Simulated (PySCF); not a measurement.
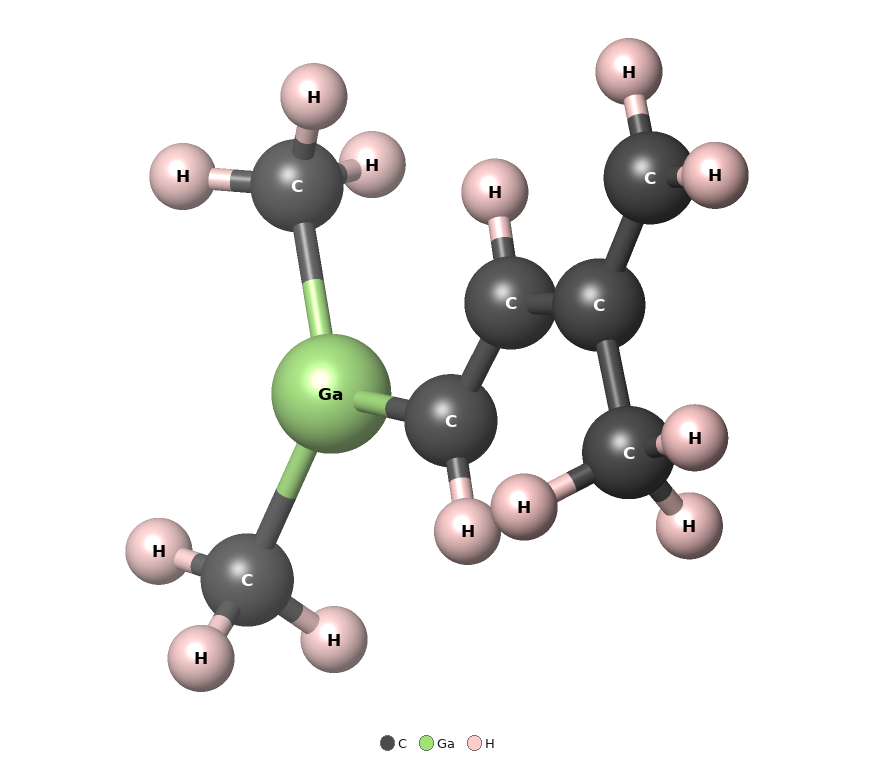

The computed structure is the end point of a GFN2-xTB optimisation. No frequency run is at hand to confirm it as a minimum. Method: PBE0/pcSseg-1, gas phase (PySCF 2.14.0).

Q: Estimate the HOMO energy (Kohn–Sham orbital).

A: −6.75 eV.

Q: Give the LUMO energy (Kohn–Sham orbital) at this level.

A: −1.46 eV.

Q: Give the dipole moment at this level.

A: 0.44 D.

The geometry is semi-empirical. Around Ga such bond lengths and angles can be off by a tenth of an ångström or more and by several degrees, and values that hang on the shape move with them.

Timing: the PBE0/pcSseg-1 NMR shielding run behind this (21 atoms in its input) needed 2.9 min of wall time on one thread of Intel Xeon at 2.5 GHz, with a peak memory of 1 GiB. The host was shared with other jobs.
